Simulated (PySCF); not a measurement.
**Atomic calculation, with input and output: Bk⁺**

- system: Bk⁺, configuration 1s2 2s2 2p6 3s2 3p6 3d10 4s2 4p6 4d10 4f14 5s2 5p6 5d10 5f8 6s2 6p6 7s1 7p1, multiplicity 9.
- method: unrestricted TPSS, cc-pVDZ-X2C, spin-free X2C-1e, Gaussian nucleus (PySCF)

**Summary**

| quantity | value |
| --- | --- |
| outcome | converged |
| total energy | −32076.9294 hartree |
| ⟨S²⟩ | 20.002 |
| ⟨L²⟩ | 14.11 |
| SCF iterations | 10 |
| hardware | 1 CPU thread, shared host |
| CPU time | 18 s (integrals apart) |

**Remarks**

The driver held the occupations shell by shell, and empty d levels lie below the filled 7p. This is not the ground configuration of the species. ⟨L²⟩ departs from that of the intended term, so the determinant mixes terms.

**The input**
```python
from pyscf import gto, scf, dft, mp, cc
import basis_set_exchange as bse
mol = gto.M(atom="Bk 0 0 0", charge=1, spin=8, symmetry="D2h",
            basis=gto.basis.parse(bse.get_basis("cc-pVDZ-X2C", elements=["Bk"], fmt="nwchem")),
            nucmod="G")
mf = dft.UKS(mol, xc="TPSS").sfx2c1e()
mf.irrep_nelec = {'Ag': (13, 12), 'B1g': (3, 3), 'B2g': (3, 3), 'B3g': (3, 3), 'Au': (2, 1), 'B1u': (10, 7), 'B2u': (9, 8), 'B3u': (9, 7)}
mf.kernel()
```

The script is an equivalent of what the driver set up; the driver started from orbitals of its own, so the log can be shorter than this script's would be, and it computed the properties (radii, ⟨L²⟩, response) afterwards. It held the occupations shell by shell, which the script's counts by irreducible representation don't always enforce.

**Log (extracts)**
```
damping factor = 0
level_shift factor = 0
DIIS = <class 'pyscf.scf.diis.CDIIS'>
diis_start_cycle = 1
diis_space = 10
diis_damp = 0
SCF conv_tol = 1e-09
SCF conv_tol_grad = None
number electrons alpha = 52  beta = 44
XC functionals = TPSS
    J. Tao, J. P. Perdew, V. N. Staroverov, and G. E. Scuseria.,  Phys. Rev. Lett. 91, 146401 (2003)
    J. P. Perdew, J. Tao, V. N. Staroverov, and G. E. Scuseria.,  J. Chem. Phys. 120, 6898 (2004)
    J. Tao, J. P. Perdew, V. N. Staroverov, and G. E. Scuseria.,  Phys. Rev. Lett. 91, 146401 (2003)
    J. P. Perdew, J. Tao, V. N. Staroverov, and G. E. Scuseria.,  J. Chem. Phys. 120, 6898 (2004)
cycle= 1 E= -32076.9269335221  delta_E= -0.0207  |g|= 0.134  |ddm|=  1.1
cycle= 2 E= -32076.9251957807  delta_E= 0.00174  |g|= 0.164  |ddm|= 0.306
cycle= 3 E= -32076.9294037429  delta_E= -0.00421  |g|= 0.0121  |ddm|= 0.132
cycle= 4 E= -32076.9294348815  delta_E= -3.11e-05  |g|= 0.000925  |ddm|= 0.026
cycle= 5 E= -32076.929435505  delta_E= -6.24e-07  |g|= 0.00023  |ddm|= 0.0117
cycle= 6 E= -32076.9294356119  delta_E= -1.07e-07  |g|= 4.59e-05  |ddm|= 0.00609
cycle= 7 E= -32076.9294356154  delta_E= -3.51e-09  |g|= 2.32e-05  |ddm|= 0.000968
cycle= 8 E= -32076.9294356172  delta_E= -1.83e-09  |g|= 2.92e-05  |ddm|= 0.000348
cycle= 9 E= -32076.9294356115  delta_E= 5.68e-09  |g|= 1.26e-05  |ddm|= 0.00149
cycle= 10 E= -32076.9294356109  delta_E= 6.15e-10  |g|= 1.83e-06  |ddm|= 0.0008
converged SCF energy = -32076.9294356109  <S^2> = 20.002033  2S+1 = 9.0004518
```

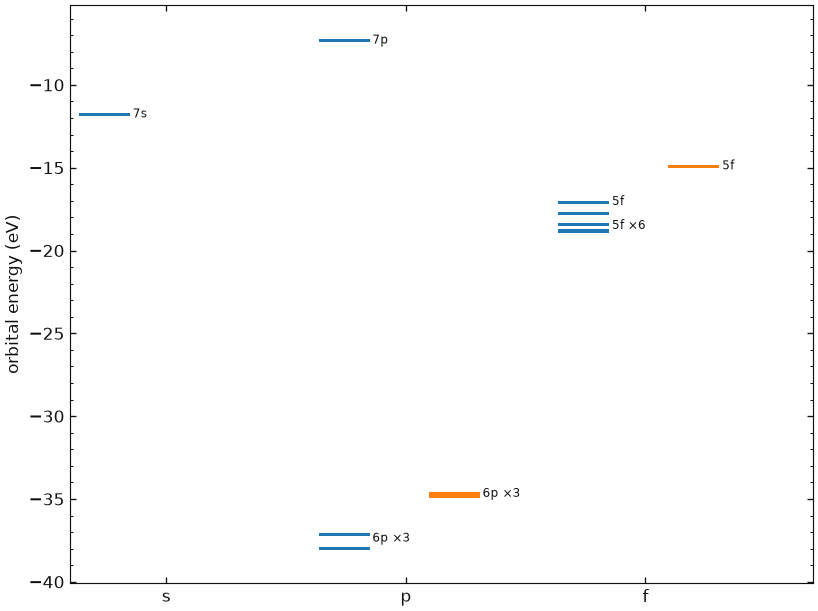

**Figure 1.** Orbital energies of the mean field, from the top down to −37.9 eV, by angular momentum, α spin at the left of each column and β at the right; ×n counts the orbitals under one label. Empty levels that the record names by l alone aren't drawn. The highest filled orbital is 7p α at −7.31 eV, the lowest empty one f β at −14.6 eV.
